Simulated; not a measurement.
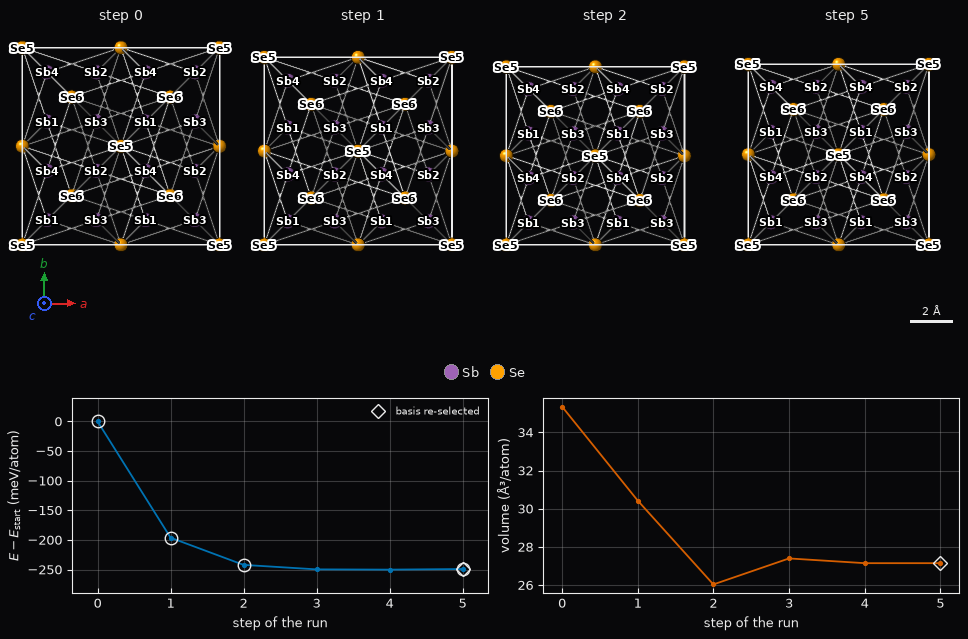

Frames of a relaxation of crystalline Sb₂Se (a generated structure, set up in Fd-3m) (coarse preliminary run), marked on the history of the run. A ball-and-stick model of the conventional cell (4 times the calculation's cell), seen along the c axis. Lengths and directions refer to the drawn axes.

Method: DFT PBE, scalar-relativistic, plane waves, PAW.

Input file:
```yaml
crystal:
  lattice:
    - [0.0, 4.73327704, 4.73327704]
    - [4.73327704, 0.0, 4.73327704]
    - [4.73327704, 4.73327704, 0.0]
  atoms:
    - { symbol: Sb, position: [0.625, 0.625, 0.625] }
    - { symbol: Sb, position: [0.625, 0.625, 0.125] }
    - { symbol: Sb, position: [0.625, 0.125, 0.625] }
    - { symbol: Sb, position: [0.125, 0.625, 0.625] }
    - { symbol: Se, position: [0.0, 0.0, 0.0] }
    - { symbol: Se, position: [0.25, 0.25, 0.25] }
basis:
  ecutwfc: 420
kpoints:
  mp_grid: { grid: [4, 4, 4] }
hamiltonian:
  xc: pbe
scf:
  occupations: { method: gaussian, width: 0.1 }
  lower_state_search: "off"
output:
  forces: true
  stress: true
  eigenvalues: true
relax:
  adjacent_minimum: "off"
  f_tol: 0.04
  max_steps: 70
  cell: { stress_tol: 0.4 }
```

Run as
```bash
dft run input.yaml --threads 1 --pin off --max-ram 2560MiB --backend cpu --events-out ev --progress --plain --runs-dir out
```

Describe the path.

Answer. No atom moves by more than 0.005 Å relative to the cell. Cell: a = b = c 9.467 → 8.669 Å (−8.4 %). Volume −23.2 %. Some distances before and after: Sb1–Se5 3.925 → 3.594 Å. The space group stays Fd-3m (No. 227). Over 4 accepted moves (5 points after the start) the energy falls by 249 meV per atom. All forces vanish by symmetry, so only the cell relaxes. The pressure goes from −7.52 to −0.03 GPa. At 1 point the geometry stayed and the basis and grid were re-selected for the new cell (energy shift of 1.0 meV per atom at most each time). Energy changes below include the shifts from bases selected anew. From step 0 to 1: volume −13.9 %, energy −196 meV per atom. From step 1 to 2: volume −14.4 %, energy −45.9 meV per atom. From step 2 to 5: volume +4.3 %, energy −7.0 meV per atom.

The PBE cell relaxation behind this (6 atoms in its input) needed 38 s of wall time on one thread of Arm Neoverse V1, with a peak memory of 0.48 GiB. The host was shared with other jobs. The program was a development build.
